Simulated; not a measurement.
## Simulated STM of Cr(110)-(2x1) missing row

Wanted: filled- and empty-state images of Cr(110)-(2x1) missing row.

Method: plane-wave DFT, PBE-D3(BJ), built-in PAW, in the first sound run; inputs show where later runs differ.

## (1) The starting structure

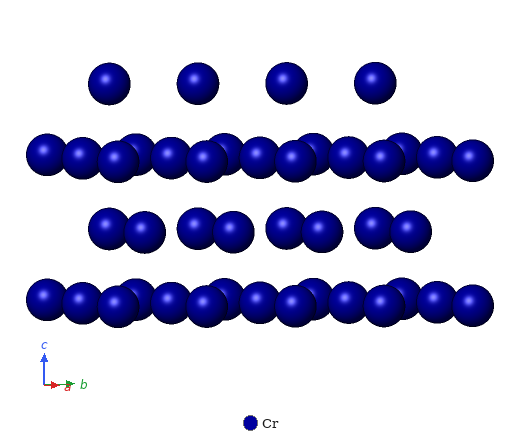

Start, viewed from the side, with the c axis up; chromium blue. 1×4×1 cells are drawn. Some periodic images of atoms are drawn too.

The cell holds 7 atoms: 7 Cr. Its edges and angles: a = 4.988 Å, b = 2.494 Å, c = 23.109 Å, α = 90.0°, β = 90.0°, γ = 70.5°. Vacuum lies along c.

## (2) Relaxing the slab

The structure is relaxed first, because levels and dipoles at a surface follow the positions of the outer atoms.

input.yaml reads:

```yaml
crystal:
  lattice:
    - [4.9883063258, 0.0, 0.0]
    - [0.8313843876, 2.3515101531, 0.0]
    - [0.0, 0.0, 23.1094025895]
  atoms:
    - { symbol: Cr, position: [0.0, 0.0, 0.3678156528] }
    - { symbol: Cr, position: [0.5, 0.0, 0.3678156528] }
    - { symbol: Cr, position: [0.25, 0.5, 0.4559385509] }
    - { symbol: Cr, position: [0.75, 0.5, 0.4559385509] }
    - { symbol: Cr, position: [0.0, 0.0, 0.5440614491] }
    - { symbol: Cr, position: [0.5, 0.0, 0.5440614491] }
    - { symbol: Cr, position: [0.25, 0.5, 0.6321843472] }
kpoints:
  mp_grid: { grid: [6, 12, 1] }
hamiltonian:
  xc: pbe
  dispersion: d3bj
scf:
  occupations: { method: fermi_dirac, width: 0.1 }
  convergence: { dr2_threshold: 1.0e-08 }
efield:
  axis: 3
  dipole_correction: true
  ramp_position: 0.97
  ramp_width: 0.06
relax:
  f_tol: 0.015
  max_steps: 90
  constraints: [{ sites: [0, 1, 2, 3] }]
output:
  write_potential: true
  write_density: true
  volumetric_format: npy
```

Command:

```
$ dft run input.yaml --threads 4 --pin off --max-ram 6144MiB --backend cpu --events-out ev --progress --plain --runs-dir out
```

Numbers of over 12 decimals in the logs are rounded to 6 here.

The program printed:

```text
Engine: dft, aarch64-unknown-linux-gnu
Pseudopotentials: kind: paw
Pseudopotential: Cr, paw, valence charge 14, recommended cutoff 420 eV (normal), Cr.paw
Functional definition: PBE
  parameter kappa = 0.804
  parameter beta = 0.066725
  exchange = pbe_x(kappa = kappa, mu = beta*pi^2/3)
  correlation = pbe_c(beta = beta)
Crystal: 7 atoms, lattice volume = 271.075 Å³
Basis set: ecut = 420 eV, 5275 PW (Γ), exchange–correlation on 72×36×320 points (8 copies of the dense FFT grid, shifted against one another)
Bands: 59, of which v1, the nominal top of the filled ones, is band 49 counted from 1 (48 counted from 0)
Symmetry: 2 space group operations
Space group: P2 (ITA 3), of the structure as read, at distance tolerance 6.5e-5 Å
k-points: 38 of 72
Non-local potential: Cr, projectors of the file, l = 0: 3, l = 1: 2, l = 2: 3, l = 3: 1
PAW form: soft (Blöchl's): semilocal exchange-correlation on the pseudo side does not see the compensation charge
PAW one-centre angular grid: Cr, 590 points (default); XC on 64 Gauss nodes
Initial density: superposition of atomic densities (neutral atoms: chi_scale 0, normalization atom), corrected by the library's trained network
Initial wavefunctions: pseudopotential atomic-orbital guess
Functional: x = pbe(κ = 0.804, μ = 0.219515), c = pbe(β = 0.066725)
SCF iter   1: F=—  HF=-23640.497938 eV  |F-HF|=—  |Δ(HF+E_count)|=         —  Δρ=1.02e-2  dr2=1.55e0  ethr=1.77e-3  p=0.066 e·Å  D=4.39e-2 V/Å  ΔV_dip=-1.01 eV  dr2_dipole=5.19e-1  V_vac-E_F(+/−)=3.60/4.62 eV  ⟨swp⟩=8.7  Hψ=9875  notcnv=0
efield: sawtooth ramp at fractional position 0.9700 (set: `efield.ramp_position`, or a place that a band, a saddle search or an elastic batch's reference lends), width 0.0600; the density the first Hamiltonian is built on has a dipole p = 0.066 e·Å; the dipole correction subtracts the counter field D = 4.39e-2 V/Å, which shifts the + side's vacuum level by -1.01 eV against the − side's; the planar-averaged density in the ramp window peaks in size at 3.4e-5 e/Å³
preconditioner: auto → LDOS  [metal: Δε(μ)=0.047 eV  Ē_g=2.803 eV  σ=0.100 eV  W_gap=0.12  n_scr=42 (ndim 8)  ℏωp=14.6 eV  f_vac=0.596  D(μ)=9.16/eV (n_scr^D=48)  β→1.0]
SCF iter   2: F=—  HF=-23640.495639 eV  |F-HF|=—  |Δ(HF+E_count)|=   2.30e-3  Δρ=7.13e-3  dr2=1.88e-1  ethr=1.59e-3  p=0.075 e·Å  D=5.00e-2 V/Å  ΔV_dip=-1.16 eV  dr2_dipole=8.84e-3  V_vac-E_F(+/−)=3.72/4.87 eV  ⟨swp⟩=1.9  Hψ=2733  notcnv=0
SCF iter   3: F=—  HF=-23640.484136 eV  |F-HF|=—  |Δ(HF+E_count)|=   1.15e-2  Δρ=2.45e-3  dr2=2.90e-2  ethr=1.92e-4  p=0.073 e·Å  D=4.87e-2 V/Å  ΔV_dip=-1.12 eV  dr2_dipole=3.64e-3  V_vac-E_F(+/−)=3.71/4.84 eV  ⟨swp⟩=2.7  Hψ=3340  notcnv=0
SCF iter   4: F=—  HF=-23640.482954 eV  |F-HF|=—  |Δ(HF+E_count)|=   1.18e-3  Δρ=3.41e-4  dr2=5.03e-4  ethr=2.96e-5  p=0.075 e·Å  D=5.00e-2 V/Å  ΔV_dip=-1.16 eV  dr2_dipole=5.80e-5  V_vac-E_F(+/−)=3.72/4.87 eV  ⟨swp⟩=2.0  Hψ=2887  notcnv=0
SCF iter   5: F=—  HF=-23640.482923 eV  |F-HF|=—  |Δ(HF+E_count)|=   3.12e-5  Δρ=9.28e-5  dr2=7.95e-5  ethr=5.13e-7  p=0.075 e·Å  D=5.03e-2 V/Å  ΔV_dip=-1.16 eV  dr2_dipole=2.61e-5  V_vac-E_F(+/−)=3.72/4.88 eV  ⟨swp⟩=2.8  Hψ=3754  notcnv=0
SCF iter   6: F=—  HF=-23640.483001 eV  |F-HF|=—  |Δ(HF+E_count)|=   7.82e-5  Δρ=3.63e-5  dr2=8.54e-6  ethr=8.11e-8  p=0.076 e·Å  D=5.08e-2 V/Å  ΔV_dip=-1.17 eV  dr2_dipole=9.33e-7  V_vac-E_F(+/−)=3.72/4.89 eV  ⟨swp⟩=2.0  Hψ=3000  notcnv=0
SCF iter   7: F=—  HF=-23640.483176 eV  |F-HF|=—  |Δ(HF+E_count)|=   1.75e-4  Δρ=3.30e-5  dr2=7.10e-6  ethr=8.71e-9  p=0.077 e·Å  D=5.11e-2 V/Å  ΔV_dip=-1.18 eV  dr2_dipole=1.05e-6  V_vac-E_F(+/−)=3.72/4.90 eV  ⟨swp⟩=2.8  Hψ=3684  notcnv=0
SCF iter   8: F=—  HF=-23640.483177 eV  |F-HF|=—  |Δ(HF+E_count)|=   7.60e-7  Δρ=1.04e-5  dr2=5.32e-7  ethr=7.24e-9  p=0.077 e·Å  D=5.12e-2 V/Å  ΔV_dip=-1.18 eV  dr2_dipole=2.72e-8  V_vac-E_F(+/−)=3.72/4.90 eV  ⟨swp⟩=1.8  Hψ=2420  notcnv=0
SCF iter   9: F=—  HF=-23640.483177 eV  |F-HF|=—  |Δ(HF+E_count)|=   3.41e-7  Δρ=3.32e-6  dr2=4.21e-8  ethr=5.43e-10  p=0.077 e·Å  D=5.12e-2 V/Å  ΔV_dip=-1.18 eV  dr2_dipole=1.30e-9  V_vac-E_F(+/−)=3.72/4.90 eV  ⟨swp⟩=2.6  Hψ=3555  notcnv=0
SCF iter  10: F=—  HF=-23640.483177 eV  |F-HF|=—  |Δ(HF+E_count)|=   3.00e-8  Δρ=2.82e-6  dr2=6.25e-8  ethr=1.02e-11  p=0.077 e·Å  D=5.12e-2 V/Å  ΔV_dip=-1.18 eV  dr2_dipole=1.50e-8  V_vac-E_F(+/−)=3.72/4.90 eV  ⟨swp⟩=10.9  Hψ=16378  notcnv=0
SCF iter  11: F=—  HF=-23640.483177 eV  |F-HF|=—  |Δ(HF+E_count)|=   3.91e-9  Δρ=1.73e-6  dr2=1.77e-8  ethr=4.30e-11  p=0.077 e·Å  D=5.12e-2 V/Å  ΔV_dip=-1.18 eV  dr2_dipole=3.17e-9  V_vac-E_F(+/−)=3.72/4.90 eV  ⟨swp⟩=1.0  Hψ=2260  notcnv=0
SCF iter  12: F=-23640.483177 eV  HF=-23640.483177 eV  |F-HF|=4.00e-11  |Δ(HF+E_count)|=  3.13e-10  Δρ=5.36e-7  dr2=1.44e-9  ethr=1.02e-11  p=0.077 e·Å  D=5.12e-2 V/Å  ΔV_dip=-1.18 eV  dr2_dipole=1.99e-10  V_vac-E_F(+/−)=3.72/4.90 eV  ⟨swp⟩=9.8  Hψ=13389  notcnv=0
SCF 1 converged in 12 iterations: F = -23640.483177 eV  dr2 = 1.44e-9
  greatest PAW one-centre occupation: 1.000 electrons in one spin orbital (limit 2), on the Cr atom at site 3 (counted from 0), in its partial waves of l = 0
relax step   1: F+E_penalty+E_count = -23640.48317733 eV  Δ(F+E_penalty+E_count) = +0.000e0 eV  max|allowed force component| = 2.557e0 eV/Å  Δτ_max = 0.0000 Å  (12 SCF iters, accepted)
Initial density: handed on by an earlier stage of this run
Initial wavefunctions: those handed on with the density
SCF iter   1: F=—  HF=-23641.014986 eV  |F-HF|=—  |Δ(HF+E_count)|=         —  Δρ=2.57e-2  dr2=4.51e0  ethr=3.10e-3  p=0.077 e·Å  D=5.12e-2 V/Å  ΔV_dip=-1.18 eV  dr2_dipole=4.04e-1  V_vac-E_F(+/−)=3.71/4.89 eV  ⟨swp⟩=4.0  Hψ=5089  notcnv=0
efield: sawtooth ramp at fractional position 0.9700 (set: `efield.ramp_position`, or a place that a band, a saddle search or an elastic batch's reference lends), width 0.0600; the density the first Hamiltonian is built on has a dipole p = 0.077 e·Å; the dipole correction subtracts the counter field D = 5.12e-2 V/Å, which shifts the + side's vacuum level by -1.18 eV against the − side's; the planar-averaged density in the ramp window peaks in size at 1.5e-5 e/Å³
preconditioner: auto → LDOS  [metal: Δε(μ)=0.015 eV  Ē_g=2.899 eV  σ=0.100 eV  W_gap=0.04  n_scr=42 (ndim 8)  ℏωp=14.6 eV  f_vac=0.603  D(μ)=8.91/eV (n_scr^D=46)  β→1.0]
SCF iter   2: F=—  HF=-23640.947838 eV  |F-HF|=—  |Δ(HF+E_count)|=   6.71e-2  Δρ=1.83e-2  dr2=1.32e0  ethr=3.10e-3  p=0.083 e·Å  D=5.56e-2 V/Å  ΔV_dip=-1.28 eV  dr2_dipole=6.00e-2  V_vac-E_F(+/−)=3.63/4.91 eV  ⟨swp⟩=2.0  Hψ=2791  notcnv=0
[...]
SCF iter  11: F=—  HF=-23641.064903 eV  |F-HF|=—  |Δ(HF+E_count)|=   2.99e-8  Δρ=3.36e-6  dr2=4.99e-8  ethr=5.33e-10  p=0.079 e·Å  D=5.27e-2 V/Å  ΔV_dip=-1.22 eV  dr2_dipole=2.89e-9  V_vac-E_F(+/−)=3.66/4.88 eV  ⟨swp⟩=2.5  Hψ=3158  notcnv=0
SCF iter  12: F=-23641.064903 eV  HF=-23641.064903 eV  |F-HF|=1.66e-8  |Δ(HF+E_count)|=   6.78e-8  Δρ=1.17e-6  dr2=6.94e-9  ethr=1.02e-11  p=0.079 e·Å  D=5.27e-2 V/Å  ΔV_dip=-1.22 eV  dr2_dipole=1.42e-9  V_vac-E_F(+/−)=3.66/4.88 eV  ⟨swp⟩=10.8  Hψ=15926  notcnv=0
SCF 3 converged in 12 iterations: F = -23641.064903 eV  dr2 = 6.94e-9
  greatest PAW one-centre occupation: 1.000 electrons in one spin orbital (limit 2), on the Cr atom at site 2 (counted from 0), in its partial waves of l = 0
relax step   3: F+E_penalty+E_count = -23641.06490295 eV  Δ(F+E_penalty+E_count) = -1.843e-1 eV  max|allowed force component| = 1.335e-1 eV/Å  Δτ_max = 0.1978 Å  (12 SCF iters, accepted)
[...]
relax step   4: F+E_penalty+E_count = -23641.06885798 eV  Δ(F+E_penalty+E_count) = -3.955e-3 eV  max|allowed force component| = 5.015e-2 eV/Å  Δτ_max = 0.0302 Å  (10 SCF iters, accepted)
SCF iter   1: F=—  HF=-23641.070115 eV  |F-HF|=—  |Δ(HF+E_count)|=         —  Δρ=2.10e-3  dr2=4.26e-2  ethr=3.06e-4  p=0.079 e·Å  D=5.26e-2 V/Å  ΔV_dip=-1.22 eV  dr2_dipole=6.08e-3  V_vac-E_F(+/−)=3.67/4.88 eV  ⟨swp⟩=1.4  Hψ=2939  notcnv=0
efield: sawtooth ramp at fractional position 0.9700 (set: `efield.ramp_position`, or a place that a band, a saddle search or an elastic batch's reference lends), width 0.0600; the density the first Hamiltonian is built on has a dipole p = 0.079 e·Å; the dipole correction subtracts the counter field D = 5.26e-2 V/Å, which shifts the + side's vacuum level by -1.22 eV against the − side's; the planar-averaged density in the ramp window peaks in size at 6.6e-6 e/Å³
preconditioner: auto → LDOS  [metal: Δε(μ)=0.004 eV  Ē_g=2.990 eV  σ=0.100 eV  W_gap=0.01  n_scr=42 (ndim 8)  ℏωp=14.6 eV  f_vac=0.611  D(μ)=8.40/eV (n_scr^D=46)  β→1.0]
SCF iter   2: F=—  HF=-23641.069321 eV  |F-HF|=—  |Δ(HF+E_count)|=   7.93e-4  Δρ=1.14e-3  dr2=5.49e-3  ethr=4.35e-5  p=0.078 e·Å  D=5.23e-2 V/Å  ΔV_dip=-1.21 eV  dr2_dipole=2.68e-5  V_vac-E_F(+/−)=3.67/4.88 eV  ⟨swp⟩=1.0  Hψ=2584  notcnv=0
SCF iter   3: F=—  HF=-23641.069219 eV  |F-HF|=—  |Δ(HF+E_count)|=   1.02e-4  Δρ=8.31e-4  dr2=2.66e-3  ethr=5.60e-6  p=0.078 e·Å  D=5.24e-2 V/Å  ΔV_dip=-1.21 eV  dr2_dipole=1.43e-4  V_vac-E_F(+/−)=3.67/4.88 eV  ⟨swp⟩=2.0  Hψ=2978  notcnv=0
SCF iter   4: F=—  HF=-23641.069096 eV  |F-HF|=—  |Δ(HF+E_count)|=   1.23e-4  Δρ=7.62e-5  dr2=1.56e-5  ethr=2.72e-6  p=0.079 e·Å  D=5.25e-2 V/Å  ΔV_dip=-1.21 eV  dr2_dipole=2.75e-7  V_vac-E_F(+/−)=3.67/4.88 eV  ⟨swp⟩=2.0  Hψ=2837  notcnv=0
SCF iter   5: F=—  HF=-23641.069085 eV  |F-HF|=—  |Δ(HF+E_count)|=   1.17e-5  Δρ=5.11e-5  dr2=9.21e-6  ethr=1.59e-8  p=0.079 e·Å  D=5.25e-2 V/Å  ΔV_dip=-1.21 eV  dr2_dipole=6.83e-8  V_vac-E_F(+/−)=3.67/4.88 eV  ⟨swp⟩=3.2  Hψ=4644  notcnv=0
SCF iter   6: F=—  HF=-23641.069260 eV  |F-HF|=—  |Δ(HF+E_count)|=   1.75e-4  Δρ=1.40e-5  dr2=8.18e-7  ethr=9.39e-9  p=0.079 e·Å  D=5.25e-2 V/Å  ΔV_dip=-1.21 eV  dr2_dipole=1.38e-8  V_vac-E_F(+/−)=3.67/4.88 eV  ⟨swp⟩=2.1  Hψ=2928  notcnv=0
SCF iter   7: F=—  HF=-23641.069260 eV  |F-HF|=—  |Δ(HF+E_count)|=   2.98e-7  Δρ=2.79e-6  dr2=5.59e-8  ethr=8.35e-10  p=0.079 e·Å  D=5.26e-2 V/Å  ΔV_dip=-1.22 eV  dr2_dipole=2.32e-8  V_vac-E_F(+/−)=3.67/4.88 eV  ⟨swp⟩=2.8  Hψ=4128  notcnv=0
SCF iter   8: F=—  HF=-23641.069260 eV  |F-HF|=—  |Δ(HF+E_count)|=   3.23e-8  Δρ=2.69e-6  dr2=4.28e-8  ethr=1.02e-11  p=0.079 e·Å  D=5.26e-2 V/Å  ΔV_dip=-1.22 eV  dr2_dipole=2.10e-9  V_vac-E_F(+/−)=3.67/4.88 eV  ⟨swp⟩=11.2  Hψ=16451  notcnv=0
SCF iter   9: F=—  HF=-23641.069260 eV  |F-HF|=—  |Δ(HF+E_count)|=   1.81e-9  Δρ=1.64e-6  dr2=1.39e-8  ethr=4.36e-11  p=0.079 e·Å  D=5.26e-2 V/Å  ΔV_dip=-1.22 eV  dr2_dipole=5.21e-10  V_vac-E_F(+/−)=3.67/4.88 eV  ⟨swp⟩=1.5  Hψ=2263  notcnv=0
SCF iter  10: F=-23641.069260 eV  HF=-23641.069260 eV  |F-HF|=1.78e-10  |Δ(HF+E_count)|=   4.13e-9  Δρ=6.99e-7  dr2=2.13e-9  ethr=1.02e-11  p=0.079 e·Å  D=5.26e-2 V/Å  ΔV_dip=-1.22 eV  dr2_dipole=1.24e-10  V_vac-E_F(+/−)=3.67/4.88 eV  ⟨swp⟩=9.5  Hψ=13080  notcnv=0
SCF 5 converged in 10 iterations: F = -23641.069260 eV  dr2 = 2.13e-9
relax step   5: F+E_penalty+E_count = -23641.06926021 eV  Δ(F+E_penalty+E_count) = -4.022e-4 eV  max|allowed force component| = 2.148e-3 eV/Å  Δτ_max = 0.0076 Å  (10 SCF iters, accepted)
NSCF: frozen V_eff on 38 k-points
the band table was solved once a step of the walk had ended and its energy, with any forces and stress, was formed, with the checks that follow a solve (9758 applications of the Hamiltonian). They found nothing against the state; the energy, forces and stress were not computed again (output.eigenvalues in the input reference)
SCF converged after 10 iterations
Free energy (F): -23641.069260 eV
Harris-Foulkes:  -23641.069260 eV  (|F-HF|=1.78e-10)
Internal energy: -23640.789186 eV  (E = F + TS)
E sigma→0 (E₀):  -23640.929223 eV
Entropy (-TS):   -0.280074 eV (-40.011 meV/atom)
Fermi energy:    2.921834 eV
Dipole field:    D = 0.052603 V/Å  (p = 0.078802 e·Å, saw-weighted, corrected)
Work function:   Φ+ = 3.6658 eV   Φ− = 4.8814 eV
Levels:          The Fermi level and band energies are counted from a zero that moves with the ramp; work functions are not
--- Per-component energies (eV) ---
  E_band       = -2606.620304
  E_kinetic    = 2397.713106
  E_local      = -147799.165566  (includes V_loc(G=0)·N_el)
  E_nonlocal   = 558.277492
  E_hartree    = 72580.115322
  E_xc         = -973.160441
  E_vxc        = -1240.934154  (∫ρ·V_xc dr)
  E_paw        = -8369.752737  (= ΣΔE_a)
  E_vpaw       = -1685.356338  (= ΣTr[D̂ρ^β])
  E_aug_tail   = 0.002622  (compensation charges beyond the density's cutoff)
  E_efield     = 0.002073  (sawtooth field / dipole correction)
  E_vefield    = 2.607935  (∫n·V_field dr)
  E_ewald      = 57967.640471
  E_disp       = -2.461527  (pairwise vdW)
  E_smearing   = -0.280074  (= −TS)
  E_closure    = 0.000000  (closes the sum)
  Σ components = -23641.069260   (vs F -23641.069260, Δ=0.00e0)
--- Forces (eV/Å), atoms counted from 1 ---
  atom   1  Cr    -0.00934331     0.13860911     0.86670737
  atom   2  Cr     0.00934331    -0.13860911     0.86670737
  atom   3  Cr     0.00000000     0.00000000    -0.71248545
  atom   4  Cr     0.00000000     0.00000000    -1.02337026
  atom   5  Cr     0.00060004    -0.00214803     0.00124956
  atom   6  Cr    -0.00060004     0.00214803     0.00124956
  atom   7  Cr     0.00000000     0.00000000    -0.00003070
  max |Σ_I F_I| component: 2.74e-5 eV/Å
--- Band table (eV; the first three rows and the last of 38) ---
  k-point 0: bands = [... 45 lower, 2.0777, 2.2469, 2.8211, 3.0946, 3.4472, 3.6616, 3.8362, 3.9852, ... 6 higher]
  k-point 1: bands = [... 45 lower, 2.0867, 2.1656, 2.7576, 2.8501, 3.0656, 3.4467, 3.6256, 3.7247, ... 6 higher]
  k-point 2: bands = [... 45 lower, 1.9662, 2.2404, 2.3012, 2.5130, 2.8256, 2.9603, 3.3228, 3.4987, ... 6 higher]
  k-point 37: bands = [... 45 lower, 2.3134, 2.4047, 2.4952, 2.6868, 3.2361, 3.2619, 3.5666, 3.6704, ... 6 higher]
--- Relaxed structure (5 steps of the walk, 5 accepted, 0 SCFs on fresh bases) ---
  F+E_penalty+E_count = -23641.06926021 eV   max|allowed force component| = 2.148e-3 eV/Å
  atoms:
    - { symbol: Cr, position: [0.0, 0.0, 0.3678156528] }
    - { symbol: Cr, position: [0.500000, 0.0, 0.3678156528] }
    - { symbol: Cr, position: [0.250000, 0.5, 0.4559385509] }
    - { symbol: Cr, position: [0.75, 0.5, 0.4559385509] }
    - { symbol: Cr, position: [-0.00115556, -0.017418, 0.542465] }
    - { symbol: Cr, position: [0.501156, 0.017418, 0.542465] }
    - { symbol: Cr, position: [0.250000, 0.5, 0.614565] }
```

Wall time 87 s (4 threads of Arm Neoverse V1, shared host); peak memory 0.83 GiB; 5.7 min of CPU time.

This run has no spin polarisation, although Cr can carry a moment.

Step by step:

```tsv
step	energy less that of the first step (eV)	largest force component (eV/Å)
1	0.0000	2.5567
2	-0.3974	1.5595
3	-0.5817	0.1335
4	-0.5857	0.0501
5	-0.5861	0.0021
```

Forces are held to the 2 operations that the run works with; a distortion that breaks them can't arise in this run.

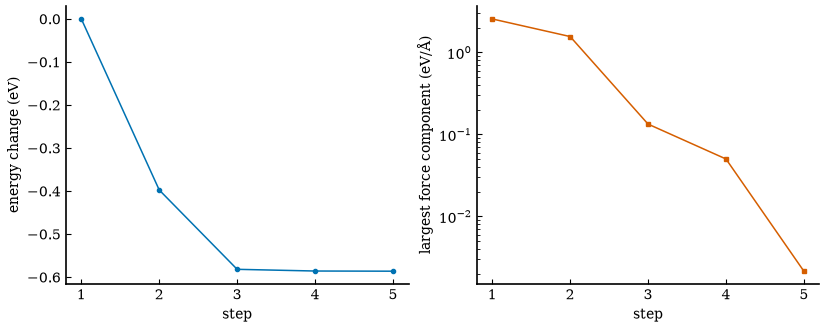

Energy and largest force along the relaxation.

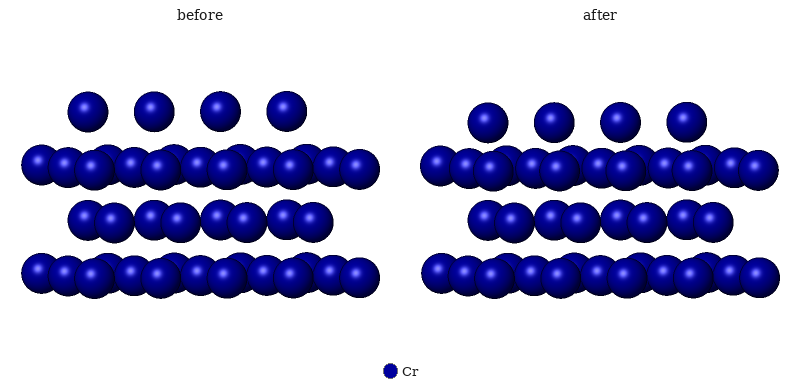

The structure before and after the relaxation, drawn at the same scale.

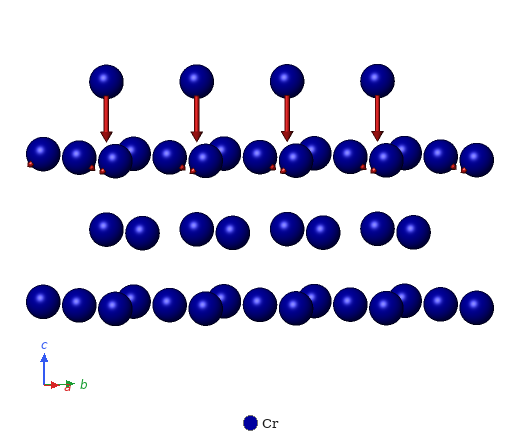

Displacements in the relaxation, exaggerated; the longest in the cell stands for 0.41 Å. 1×4×1 cells are drawn. Some periodic images of atoms are drawn too.

The atoms that moved most (Å):

```tsv
atom	dx	dy	dz	length
Cr7	0.000	0.000	-0.407	0.407
Cr6	0.020	0.041	-0.037	0.059
Cr5	-0.020	-0.041	-0.037	0.059
```

This step gave:

| Item | Value |
| --- | --- |
| energy at zero smearing | -23640.9292 eV |
| work function, upper face | 3.666 eV |
| work function, lower face | 4.881 eV |
| dipole along the normal | 0.07880 e·Å |
| step between the vacuum levels | -1.216 eV |

The relaxation took 5 steps and lowered the energy by 0.59 eV; the largest force on the free atoms ends at 0.0021 eV/Å.

The work function of the upper face is 3.67 eV.

(Continued in part 2 of 3.)

[Logs are printed without paths, hosts, clocks, repeated set-up lines and the standing remarks that a program may print on its own settings, such as how far it seeks lower states.]

[Hosts, paths, dates, database ids (printed as entryN), source tags and the programs' standing remarks are cut or masked in the printed files.]
